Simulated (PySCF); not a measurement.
**C₅H₄ClN: runs on many settings**

Aim: see how C₅H₄ClN (`C=C1[C@@H](Cl)[C@@H]1C#N`) answers to the choice of functional, basis, grid and SCF options.

Programs: PySCF 2.14.0, with density-fitted response routines of our own. Each step states its level of theory. These are calculated values for one molecule, in the gas phase or a continuum, unless marked as measured. Atoms are numbered from 0 throughout.

## (1) Starting geometry

11 atoms, charge 0, multiplicity 1; geometry from: GFN2-xTB.

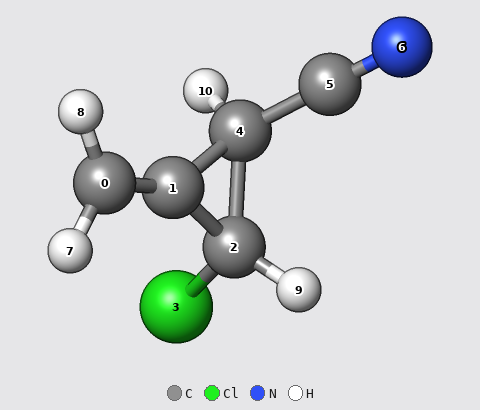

As it starts; carbon grey, chlorine green, nitrogen blue, hydrogen white, atoms numbered.

## (2) Spin-spin couplings: WP04/IGLO-II

The job: settings as JSON, then the geometry in Å.

```
{"job": {"kind": "j", "xc": "WP04", "basis": "IGLO-II"}, "charge": 0, "multiplicity": 1}
C     -1.150828     1.474553    -0.122204
C     -0.485419     0.350300    -0.120400
C     -0.392420    -1.059210     0.231455
Cl    -1.387562    -2.242200    -0.618171
C      0.734857    -0.375165    -0.546345
C      1.969253    -0.138614     0.118394
N      2.959294     0.055201     0.658212
H     -2.127624     1.546251     0.326676
H     -0.748004     2.368264    -0.569282
H     -0.207418    -1.360533     1.254745
H      0.841294    -0.616177    -1.599125
```

With the program's defaults for keys left out, this is: WP04/IGLO-II indirect spin-spin coupling, non-relativistic, gas phase.

The run is started by

```sh
$ OMP_NUM_THREADS=1 python probes_run.py task.json out
```

The driver reads the jobs from task.json and runs them one after another.

What it wrote:

```text
coarse grid: 10600 points
cycle   1  E = -717.7848585481  dE =  1.063e+00  |g| = 7.285e-01  |ddm| = 3.062e+00
cycle   2  E = -717.3864298818  dE =  3.984e-01  |g| = 1.489e+00  |ddm| = 1.576e+00
cycle   3  E = -717.8725009111  dE = -4.861e-01  |g| = 3.548e-01  |ddm| = 1.177e+00
cycle   4  E = -717.9009000149  dE = -2.840e-02  |g| = 5.022e-02  |ddm| = 2.432e-01
cycle   5  E = -717.9012387883  dE = -3.388e-04  |g| = 3.355e-02  |ddm| = 6.891e-02
cycle   6  E = -717.9014916971  dE = -2.529e-04  |g| = 4.581e-03  |ddm| = 2.809e-02
cycle   7  E = -717.9014949970  dE = -3.300e-06  |g| = 2.694e-03  |ddm| = 5.004e-03
final grid: 100272 points
cycle   8  E = -717.9067750610  dE = -6.606e-05  |g| = 8.430e-03  |ddm| = 3.264e-02
cycle   9  E = -717.9067464256  dE =  2.864e-05  |g| = 1.347e-02  |ddm| = 1.387e-02
cycle  10  E = -717.9067908000  dE = -4.437e-05  |g| = 2.627e-03  |ddm| = 9.468e-03
cycle  11  E = -717.9067922700  dE = -1.470e-06  |g| = 7.478e-04  |ddm| = 1.986e-03
cycle  12  E = -717.9067923469  dE = -7.695e-08  |g| = 4.393e-04  |ddm| = 6.528e-04
cycle  13  E = -717.9067923866  dE = -3.965e-08  |g| = 1.504e-04  |ddm| = 3.319e-04
cycle  14  E = -717.9067923914  dE = -4.793e-09  |g| = 2.705e-05  |ddm| = 1.171e-04
cycle  15  E = -717.9067923915  dE = -1.548e-10  |g| = 8.913e-06  |ddm| = 2.944e-05
converged SCF energy = -717.9067923915

Indirect spin-spin couplings (Hz)
  i      j    bonds     total        FC       PSO       DSO        SD
  0 C    1 C    1    110.747   119.467    -8.927     0.207         -
  0 C    2 C    2     -2.654    -2.631     0.049    -0.072         -
  0 C    4 C    2     -3.043    -2.700    -0.273    -0.071         -
  0 C    5 C    3      2.076     2.054     0.046    -0.024         -
  0 C    6 N    4     -0.228    -0.024    -0.124     0.023    -0.103
  0 C    7 H    1    177.577   176.889     0.084     0.605         -
  0 C    8 H    1    178.071   177.386     0.085     0.600         -
  0 C    9 H    3      2.370     2.417     0.272    -0.318         -
  0 C   10 H    3      3.477     3.551     0.216    -0.290         -
  1 C    2 C    1     30.761    32.541    -2.068     0.289         -
  1 C    4 C    1     22.257    22.986    -1.008     0.279         -
  1 C    5 C    2     -6.353    -6.178    -0.218     0.043         -
  1 C    6 N    3     -0.444    -0.444    -0.201     0.027     0.174
  1 C    7 H    2     -2.993    -1.278    -1.340    -0.374         -
  1 C    8 H    2     -5.473    -3.778    -1.308    -0.387         -
  1 C    9 H    2     -3.628    -3.596     0.141    -0.174         -
  1 C   10 H    2     -7.102    -7.253     0.284    -0.134         -
  2 C    4 C    1      9.303     9.076    -0.050     0.276         -
  2 C    5 C    2     -4.411    -4.326    -0.135     0.050         -
  2 C    6 N    3     -0.727    -0.677    -0.237     0.025     0.163
  2 C    7 H    3      5.942     5.963     0.085    -0.107         -
  2 C    8 H    3     12.377    12.440     0.363    -0.426         -
  2 C    9 H    1    213.740   213.415    -0.875     1.201         -
  2 C   10 H    2     -4.761    -4.976     0.332    -0.118         -
  4 C    5 C    1     90.786    92.547    -2.060     0.299         -
  4 C    6 N    2      4.214     3.788     0.353     0.063     0.011
  4 C    7 H    3     11.024    11.185     0.274    -0.436         -
  4 C    8 H    3      5.847     5.926     0.024    -0.104         -
  4 C    9 H    2     -2.446    -2.603     0.309    -0.152         -
  4 C   10 H    1    188.886   187.730    -0.005     1.161         -
  5 C    6 N    1    -14.488    -7.226    -0.358    -0.007    -6.896
  5 C    7 H    4     -2.577    -2.577     0.241    -0.240         -
  5 C    8 H    4     -1.921    -1.947     0.019     0.008         -
  5 C    9 H    3      4.156     4.066    -0.137     0.227         -
  5 C   10 H    2     -6.681    -6.576    -0.049    -0.056         -
  6 N   10 H    3     -1.160    -1.051    -0.391     0.205     0.076
  7 H    8 H    2     -6.113    -6.138     3.625    -3.600         -
  7 H    9 H    4     -2.359    -2.290     0.535    -0.604         -
  7 H   10 H    4     -4.398    -4.245     1.421    -1.573         -
  8 H    9 H    4     -3.056    -2.921     1.462    -1.597         -
  8 H   10 H    4     -3.591    -3.516     0.432    -0.508         -
  9 H   10 H    3      2.517     2.579     2.426    -2.488         -
```

Wall time 24 s (1 thread of Arm Neoverse V1, shared host); peak memory 0.8 GiB.

A choice of the couplings up to four bonds, sorted by the number of bonds; isotopes 13C, 1H, 15N:

| pair | bonds | J (Hz) | Fermi contact (Hz) | dihedral (°) |
| --- | --- | --- | --- | --- |
| C2–H9 | 1 | 213.7 | 213.4 | – |
| C4–H10 | 1 | 188.9 | 187.7 | – |
| C0–H8 | 1 | 178.1 | 177.4 | – |
| C0–H7 | 1 | 177.6 | 176.9 | – |
| C0–C1 | 1 | 110.7 | 119.5 | – |
| C4–C5 | 1 | 90.8 | 92.5 | – |
| C1–C2 | 1 | 30.8 | 32.5 | – |
| C1–C4 | 1 | 22.3 | 23.0 | – |
| C5–N6 | 1 | -14.5 | -7.2 | – |
| C1–H10 | 2 | -7.1 | -7.3 | – |
| C5–H10 | 2 | -6.7 | -6.6 | – |
| C1–C5 | 2 | -6.4 | -6.2 | – |
| H7–H8 | 2 | -6.1 | -6.1 | – |
| C1–H8 | 2 | -5.5 | -3.8 | – |
| C2–H10 | 2 | -4.8 | -5.0 | – |
| C2–C5 | 2 | -4.4 | -4.3 | – |
| C4–N6 | 2 | 4.2 | 3.8 | – |
| C1–H9 | 2 | -3.6 | -3.6 | – |
| C2–H8 | 3 | 12.4 | 12.4 | -180 |
| C4–H7 | 3 | 11.0 | 11.2 | 177 |
| C2–H7 | 3 | 5.9 | 6.0 | 0 |
| C4–H8 | 3 | 5.8 | 5.9 | -3 |
| C5–H9 | 3 | 4.2 | 4.1 | -1 |
| C0–H10 | 3 | 3.5 | 3.6 | -71 |
| H9–H10 | 3 | 2.5 | 2.6 | 142 |
| C0–H9 | 3 | 2.4 | 2.4 | -75 |
| C0–C5 | 3 | 2.1 | 2.1 | 75 |
| H7–H10 | 4 | -4.4 | -4.2 | – |
| H8–H10 | 4 | -3.6 | -3.5 | – |
| H8–H9 | 4 | -3.1 | -2.9 | – |
| C5–H7 | 4 | -2.6 | -2.6 | – |
| H7–H9 | 4 | -2.4 | -2.3 | – |
| C5–H8 | 4 | -1.9 | -1.9 | – |

The spin-dipole term was solved for some atoms only; pairs without it lack that part.

The response was solved for the nuclei of C, H, N alone, so couplings that need other nuclei can be missing.

Quadrupole couplings from the field gradients of the same density:

```
atom  isotope  eQq/h (MHz)     η
 Cl3     35Cl        -84.0  0.02
  N6      14N       -4.540  0.14
```

## (3) NMR shieldings: mPW1PW91/pcSseg-1

The job, as its differences from that of step 2:

```diff
@@ -1,2 +1,2 @@
-{"job": {"kind": "j", "xc": "WP04", "basis": "IGLO-II"}, "charge": 0, "multiplicity": 1}
+{"job": {"kind": "nmr", "xc": "mPW1PW91", "basis": "pcSseg-1", "pop": true, "scf": {"guess": "vsap"}}, "charge": 0, "multiplicity": 1}
 C     -1.150828     1.474553    -0.122204
```

Level: GIAO mPW1PW91/pcSseg-1 NMR shielding, non-relativistic, gas phase.

What it wrote:

```text
final grid: 100272 points
cycle   1  E = -704.1170212704  dE =  2.290e+00  |g| = 3.533e+00  |ddm| = 7.333e+00
cycle   2  E = -678.3722792567  dE =  2.574e+01  |g| = 1.011e+01  |ddm| = 1.441e+01
cycle   3  E = -707.1344283275  dE = -2.876e+01  |g| = 1.493e+00  |ddm| = 1.240e+01
cycle   4  E = -707.6309471171  dE = -4.965e-01  |g| = 5.656e-01  |ddm| = 1.817e+00
cycle   5  E = -707.6933947839  dE = -6.245e-02  |g| = 2.339e-01  |ddm| = 7.346e-01
cycle   6  E = -707.7029752824  dE = -9.580e-03  |g| = 1.266e-01  |ddm| = 2.500e-01
cycle   7  E = -707.7060484423  dE = -3.073e-03  |g| = 3.963e-02  |ddm| = 1.173e-01
cycle   8  E = -707.7063864513  dE = -3.380e-04  |g| = 7.311e-03  |ddm| = 3.514e-02
cycle   9  E = -707.7063977980  dE = -1.135e-05  |g| = 1.568e-03  |ddm| = 8.069e-03
cycle  10  E = -707.7063983253  dE = -5.273e-07  |g| = 5.424e-04  |ddm| = 2.681e-03
cycle  11  E = -707.7063984003  dE = -7.500e-08  |g| = 1.211e-04  |ddm| = 6.911e-04
cycle  12  E = -707.7063984036  dE = -3.367e-09  |g| = 4.843e-05  |ddm| = 2.196e-04
cycle  13  E = -707.7063984042  dE = -5.957e-10  |g| = 1.361e-05  |ddm| = 6.630e-05
converged SCF energy = -707.7063984042

GIAO shielding tensors (ppm)
atom      isotropic    diamagn.    paramagn.     s11        s22        s33       span
  0 C       65.091     254.835    -189.744    -42.321     63.667    173.927    216.248
  1 C       48.660     260.728    -212.069    -44.961     14.433    176.507    221.468
  2 C      145.694     246.522    -100.828    106.403    131.821    198.857     92.454
  3 Cl     773.639    1145.589    -371.950    581.289    648.655   1090.974    509.685
  4 C      172.618     250.699     -78.081    137.918    160.453    219.484     81.566
  5 C       64.976     258.448    -193.472    -53.559    -44.650    293.137    346.695
  6 N      -30.755     339.397    -370.152   -209.150   -189.183    306.066    515.216
  7 H       25.313      29.242      -3.928     22.668     23.735     29.537      6.869
  8 H       25.349      29.735      -4.385     22.865     23.755     29.428      6.563
  9 H       27.995      28.957      -0.962     21.599     26.995     35.390     13.791
 10 H       29.838      28.338       1.501     23.569     28.865     37.082     13.513
```

Wall time 15 s (1 thread of Arm Neoverse V1, shared host); peak memory 0.66 GiB.

The references, computed at this level on geometries of the same kind, shield at (ppm): ¹H TMS 31.77, ¹³C TMS 186.1, ¹⁵N NH3 266.3. Their shielding less the atom's gives the shift. The references are single molecules in the gas phase, so shifts against H2O, NH3, PH3, H3PO4 or CFCl3 are not on the usual liquid scales and can be off by tens of ppm.

```
atoms                                                 environment  σ (ppm)  δ (ppm)
   C1                             fully substituted alkene carbon     48.7    137.4
   C5                                              nitrile carbon     65.0    121.1
   C0                                        terminal =CH2 carbon     65.1    121.0
   C2                three-membered-ring carbon bearing a halogen    145.7     40.4
   C4                                  three-membered-ring carbon    172.6     13.4
   H7                          hydrogen on a terminal =CH2 carbon    25.31     6.45
   H8                          hydrogen on a terminal =CH2 carbon    25.35     6.42
   H9  hydrogen on a three-membered-ring carbon bearing a halogen    27.99     3.77
  H10                    hydrogen on a three-membered-ring carbon    29.84     1.93
  Cl3                                        chlorine bonded to C      774        –
   N6                                            nitrile nitrogen    -30.8    297.0
```

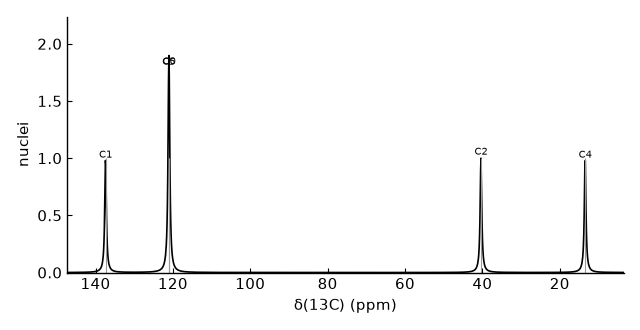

¹³C lines at the computed shifts, without couplings. Lines are broadened to a width of 0.50 ppm (Lorentzian).

The run also stored atomic charges by several schemes (e):

```csv
atoms,Mulliken,IAO,Hirshfeld,ESP fit
C0,-0.07,-0.28,-0.06,-0.47
C1,-0.13,0.01,0.00,0.19
C2,-0.13,-0.12,0.00,-0.25
Cl3,-0.07,-0.06,-0.04,-0.07
C4,-0.18,-0.19,-0.02,-0.20
C5,0.16,0.14,0.08,0.42
N6,-0.25,-0.24,-0.22,-0.47
```

IAO charges:

```csv
atom,value (e)
C0,-0.28
C1,0.01
C2,-0.12
Cl3,-0.06
C4,-0.19
C5,0.14
N6,-0.24
H7,0.17
H8,0.17
H9,0.19
H10,0.20
```

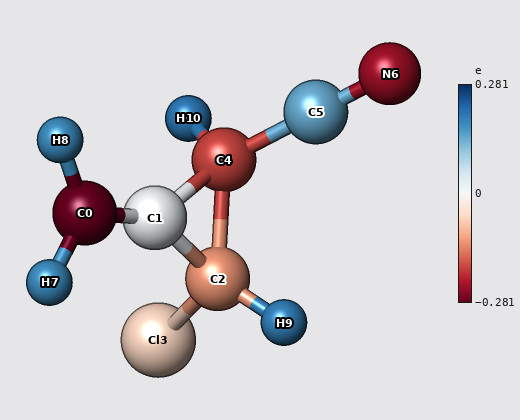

IAO charges, as colours on the atoms.

Mayer bond orders: C0–C1 2.08, C1–C2 0.89, C2–Cl3 1.04, C2–C4 0.86, C4–C5 1.01, C5–N6 3.04, C4–C1 0.86.

Ring of atoms C1, C2, C4: NICS(0) -30.1, NICS(1) -8.0, NICS(1)zz -17.6 ppm (means of both faces).

In rings of three or four atoms NICS is ruled by the nearby σ bonds, so it says little on aromaticity.

[end of part 1 of 2]
